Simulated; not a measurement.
# Neighbours in Li₃As, shell by shell

Li₃As (space group Pm3̄m, No. 221), a = 4.876 Å. The picture shows the structure after relaxing cell and atoms with PBEsol.

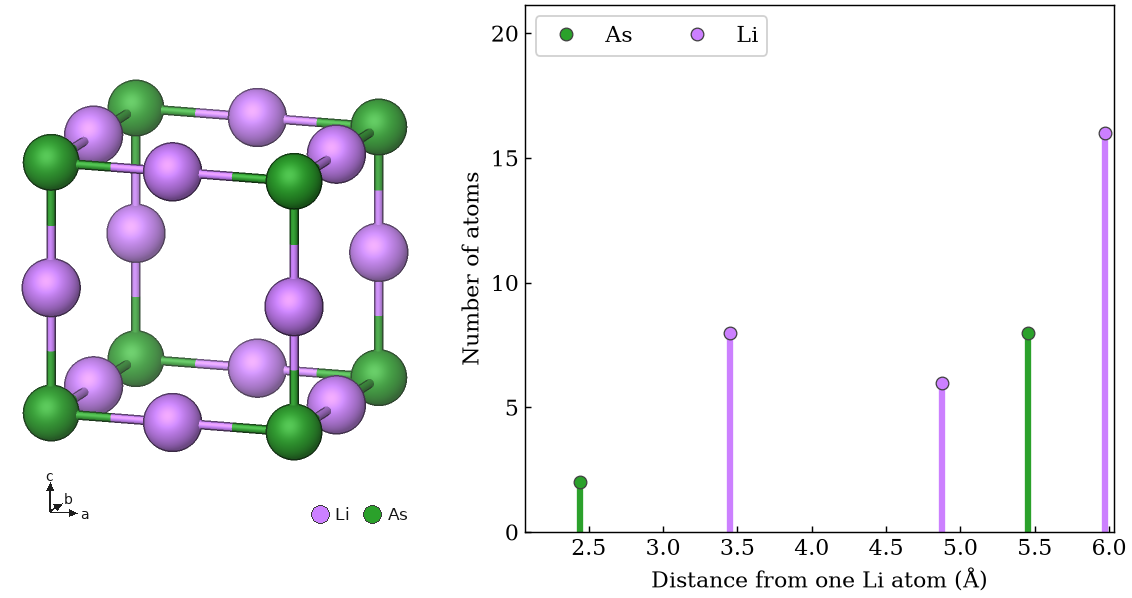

Counting outward from one Li, the atoms come in shells: 2 As at 2.44 Å, 8 Li at 3.45 Å, 6 Li at 4.88 Å and 8 As at 5.45 Å. These are the distances at which a pair distribution function of the crystal peaks. The nearest other Li atoms lie 3.45 Å away, 1.41 times as far as the first shell.

| distance (Å) | element | atoms |
| --- | --- | --- |
| 2.438 | As | 2 |
| 3.448 | Li | 8 |
| 4.876 | Li | 6 |
| 5.452 | As | 8 |
| 5.972 | Li | 16 |

This arrangement was built for the calculation; it isn't taken from a measured crystal.

The run (cell relaxation, PBEsol, Li3As, 4 atoms, k-mesh 6×6×6, cutoff 420 eV) took 2 s on 4 threads of Intel Xeon Platinum 8488C (Sapphire Rapids), shared host.
